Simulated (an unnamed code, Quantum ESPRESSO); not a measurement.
# graphene, 2 layers, AB stacking against a metal electrode: the electrode's level over the Fermi level at a withheld member of a series

How the rows were computed: Quantum ESPRESSO 7.5, PBE, GBRV ultrasoft. The slab is relaxed neutral under PBE-D3(BJ), then held. ESM with bc3: vacuum below and a metal electrode about 6 Å above the top atoms. Fermi-Dirac smearing of 0.004 Ry and a dense mesh. Charges are set per cell from the starting area. The series steps the charge of the slab (positive: electrons removed).

| charge of the slab | electrode's level over the Fermi level (eV) |
| --- | --- |
| 1 ×10¹³ e/cm² | 5.352 |
| 2 ×10¹³ e/cm² | 6.360 |
| 3 ×10¹³ e/cm² | 7.336 |
| 4.5 ×10¹³ e/cm² | 8.771 |
| 6 ×10¹³ e/cm² | 10.190 |
| 7 ×10¹³ e/cm² | 11.132 |

**Question.** What is the electrode's level over the Fermi level at 8 ×10¹³ e/cm²?

**Worked estimate.** The rows at 6 ×10¹³ e/cm² and 7 ×10¹³ e/cm² give a slope of (11.132 − (10.190))/(7 − (6)) = 0.942, so a straight line gives 12.074 eV. A parabola through these and the row at 4.5 ×10¹³ e/cm² gives 12.071 eV.

**Check.** 12.070 eV. The line misses by +0.004 and the parabola by +0.001 eV. Both misses are under 5 % of the step from the nearer row.

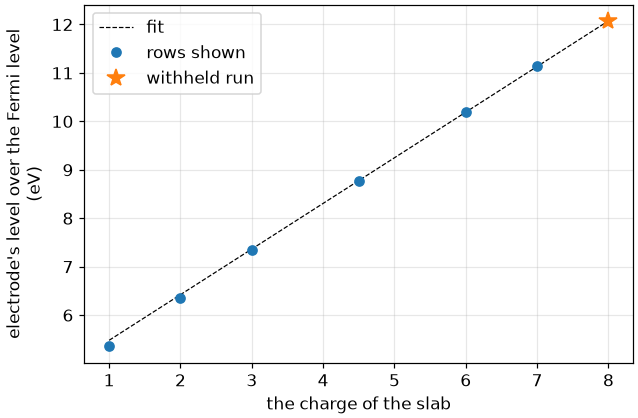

The rows shown, the fit and the withheld run.

**Limits.** Vacuum fills the gap; ions don't answer the charge; added electrons can spill towards the electrode at the most negative charges. Members without a usable value, or on the other side of zero field or charge, are not listed.

Measured cost of this study's runs, whether or not they are used above (Quantum ESPRESSO's pw.x, SCF, PBE, C, 4 atoms, k-mesh 72×72×1, cutoff 40 Ry): 10 runs, 2.5 to 5.8 min each, on 4 MPI ranks of Intel Xeon at 2.70GHz, shared host.
